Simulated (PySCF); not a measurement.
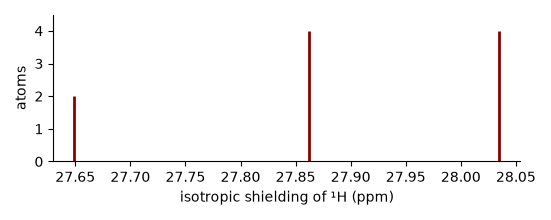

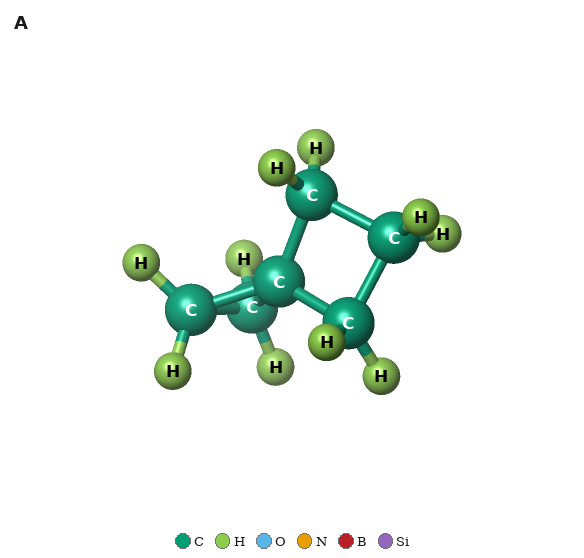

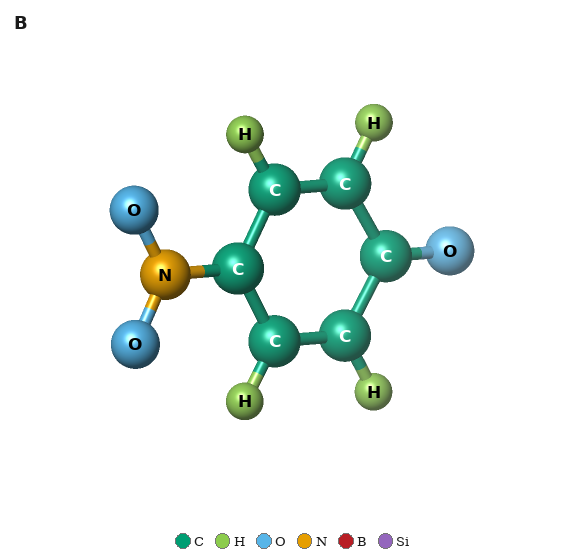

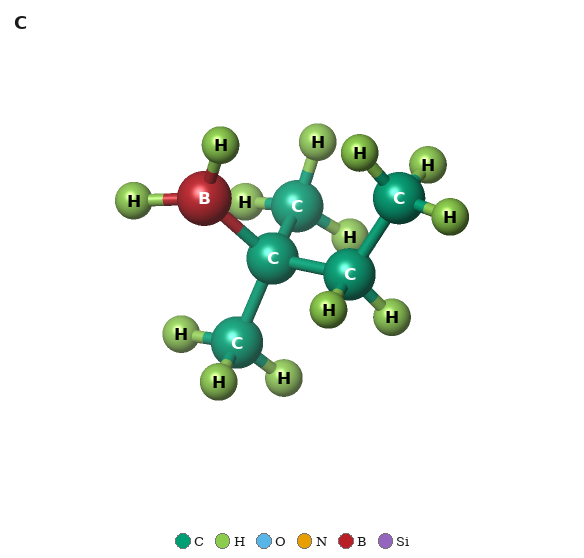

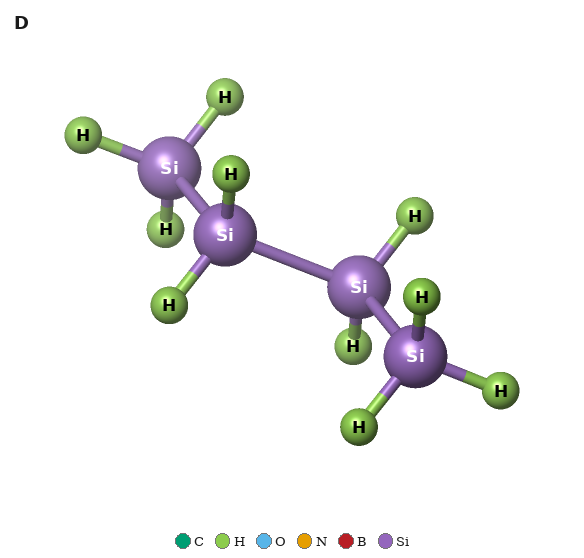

The sticks are computed shieldings of one of the molecules, for one fixed geometry (PBE0-D3(BJ)/def2-SVP) without averaging over rotations. Low shielding means a high chemical shift. Method: GIAO B3LYP/pcSseg-1 NMR shielding, non-relativistic, gas phase (PySCF 2.14.0).

Match the spectrum to a structure.

D, `[SiH3][SiH2][SiH2][SiH3]`. Its 10 H atoms give lines at 27.65 (2 atoms), 27.86 (4 atoms), 28.03 (4 atoms) ppm.

Cost: 4 timed runs behind this (B3LYP/pcSseg-1 NMR shielding; inputs of 14 to 19 atoms) needed 10 to 24 s of wall time each, on one thread of Arm Neoverse V1 or Arm Neoverse V2. The hosts were shared, so the times are rough.
